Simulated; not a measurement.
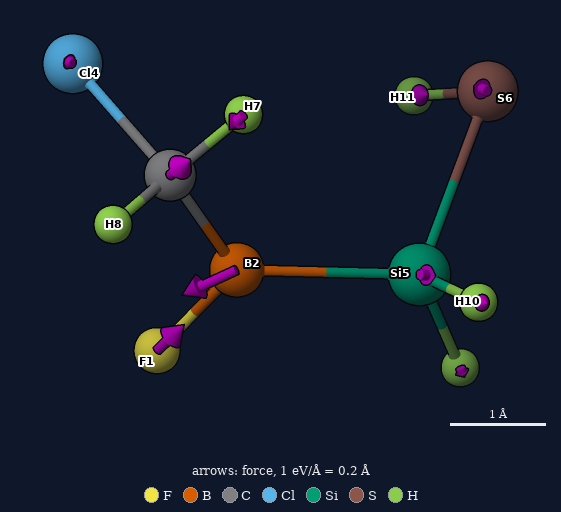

Starting geometry of CH₅BClFSSi (coarse preliminary run) with the computed forces as purple arrows. The picture is a ball-and-stick view, seen at a tilt.

The start comes from a force field.

These are results of an electronic-structure code, RKS PBE-D4/def2-SVP, not measurements. Set-up: force threshold 0.03 eV/Å; at most 200 steps.

> Is this structure relaxed? If not, where do the atoms go?

It isn't relaxed: the largest force vector, on the B atom, is 3.48 eV/Å. The final displacements have little in common with the starting forces (cosine between the two patterns 0.08). Over 19 geometry steps the energy falls by 13.4 kcal/mol. The largest force component goes from 2.6 to 0.02 eV/Å. The forces were under the threshold at step 5 (counted from 0), but the run went on from there. The atom that moves furthest after the best rigid fit is the F atom (1.27 Å). By element the largest moves are F 1.27 Å, Cl 1.22 Å, H 1.18 Å, S 0.44 Å, B 0.42 Å, Si 0.25 Å. Some distances before and after: B–Si 1.931 → 2.044 Å, B–F 1.417 → 1.340 Å, C–Cl 1.771 → 1.837 Å, H–S 1.429 → 1.365 Å. Among the angles between lasting bonds that change: B–C–Cl 112.7° → 93.0°, H–C–H 104.8° → 112.1°, S–Si–H 106.8° → 112.4°. Among other motions, groups turn about B–Si by about 55°, B–C by about 40°.

Time and hardware: the run behind this (11 atoms in its input) needed 32 s of wall time on 4 threads of Arm Neoverse V2. Launch command: `dft run in.yaml --threads 4 --pin off --events-out ev --progress --plain --max-ram 10444MiB`. The host was shared, so the time is rough. The program was a development build.
